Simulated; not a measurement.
# C2H3AlClF: what the fields show

```yaml
atoms:
  - { symbol: C, position_ang: [-0.2724, 0.4722, 1.3321] }
  - { symbol: C, position_ang: [0.5582, -0.0546, 0.4099] }
  - { symbol: F, position_ang: [1.8434, -0.3477, 0.7669] }
  - { symbol: Al, position_ang: [0.0752, -0.4503, -1.4545] }
  - { symbol: Cl, position_ang: [-1.9207, 0.0128, -1.9974] }
  - { symbol: H, position_ang: [0.0598, 0.6708, 2.3653] }
  - { symbol: H, position_ang: [-1.3095, 0.7126, 1.0542] }
  - { symbol: H, position_ang: [1.0583, -1.0728, -2.5324] }
```

Level of theory: UKS PBE-D4/def2-SVP.

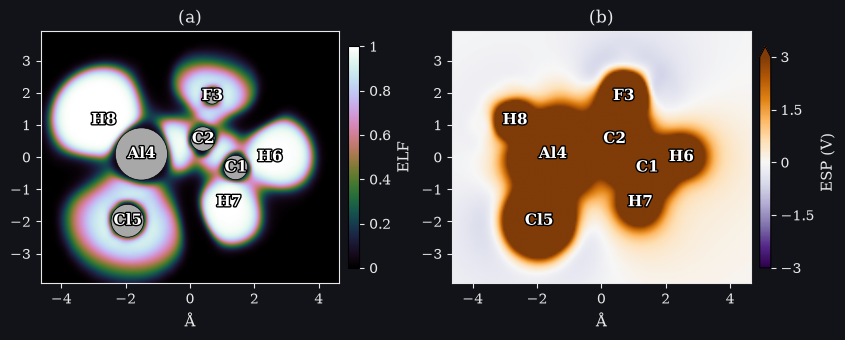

Figure 1. (a) ELF; (b) electrostatic potential on the molecular plane. Grey discs cover the atomic cores in the ELF map.

Question: Interpret the plot.

Answer: Atoms in the plane: C, F, Al, Cl and H. C–C (1.35 Å): the ELF peaks at about 0.95 between the atoms, as expected for a covalent bond. C–F (1.37 Å): the ELF peaks at about 0.85 between the atoms: a shared but strongly polarised pair. C–Al (1.97 Å): the ELF peaks at about 1 in the valence shell of C, 0.7 Å from its nucleus, and is about 0.90 at the midpoint. Al–Cl (2.12 Å): the ELF peaks at about 0.90 in the valence shell of Cl, 0.8 Å from its nucleus, and is about 0.80 at the midpoint. C–H (1.10 Å): the ELF climbs to about 1 towards the hydrogen, as it does in any bond to H; an ordinary covalent bond to hydrogen. The ELF also peaks beside Cl5 and F3, away from the bonds: lone-pair regions. In this plane, outside the dense part of the molecule, the potential is most negative (−0.7 V) near F3.

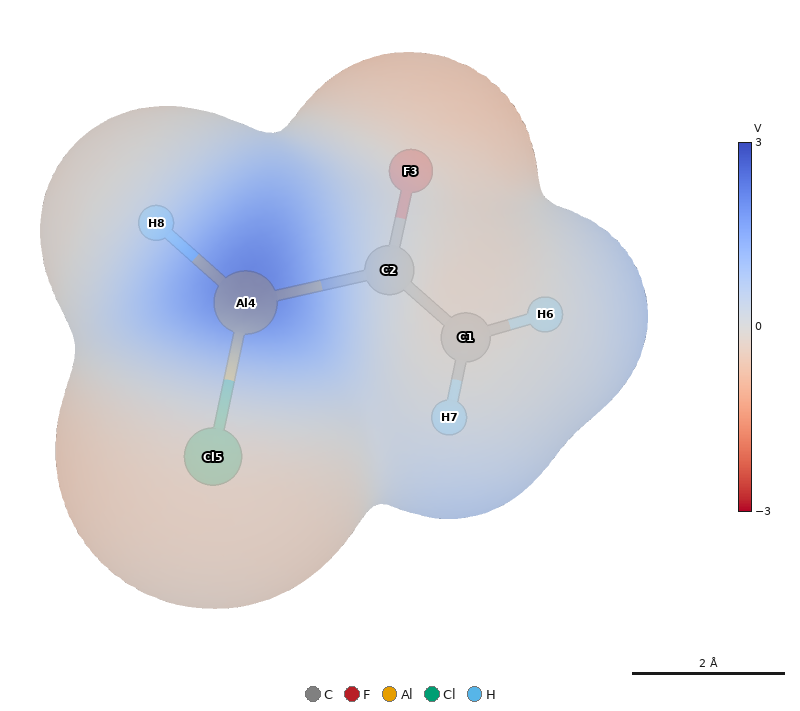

Figure 2. The electrostatic potential painted on the density surface at 0.001 e/bohr³, seen at a tilt; the colour scale runs from red (negative) to blue (positive).

Question: Describe the electrostatic potential map.

Answer: The most negative region (about −0.6 V) lies over F3, the most positive (about +2.2 V) over Al4.

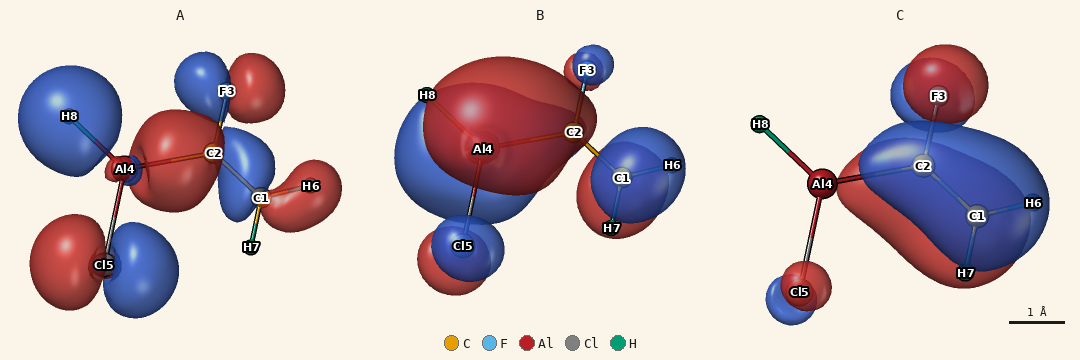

Figure 3. Three frontier orbitals at ±0.08 Å⁻³ᐟ² (red and blue are the two phases), in no order.

Question: Which picture is the HOMO−1, the HOMO and the LUMO?

Answer: A is the HOMO−1 (−7.08 eV). By Hirshfeld shares it lies mainly on C2 (about 25 %), Cl5 (about 20 %), F3 (about 20 %), Al4 (about 15 %), H8 (about 15 %) and C1 (about 5 %); it is symmetric in the molecular plane (an in-plane orbital: σ, lone-pair or in-plane π type). C is the HOMO (−6.53 eV). It lies mainly on C1 (about 40 %), C2 (about 30 %) and F3 (about 20 %); it changes sign across the molecular plane (π type); π-bonding across C1–C2; π-antibonding (a node) across C2–F3. B is the LUMO (−2.57 eV). Its weight (Hirshfeld) is mainly on Al4 (about 55 %), C1 (about 20 %), C2 (about 10 %) and Cl5 (about 10 %); it changes sign across the molecular plane (π type); π-antibonding (a node) across C1–C2.

Question: What is the HOMO–LUMO gap?

Answer: 3.96 eV between the orbital energies.

Run time: the PBE-D4/def2-SVP relaxation behind this (8 atoms in its input) needed 29 s on 2 threads of Arm Neoverse V1, with a peak memory of 0.17 GiB. The command was `dft run input.yaml --threads 2 --pin off --max-ram 3072MiB --backend cpu --events-out ev --progress --plain --runs-dir out`. The host was shared with other jobs. The program was a development build.
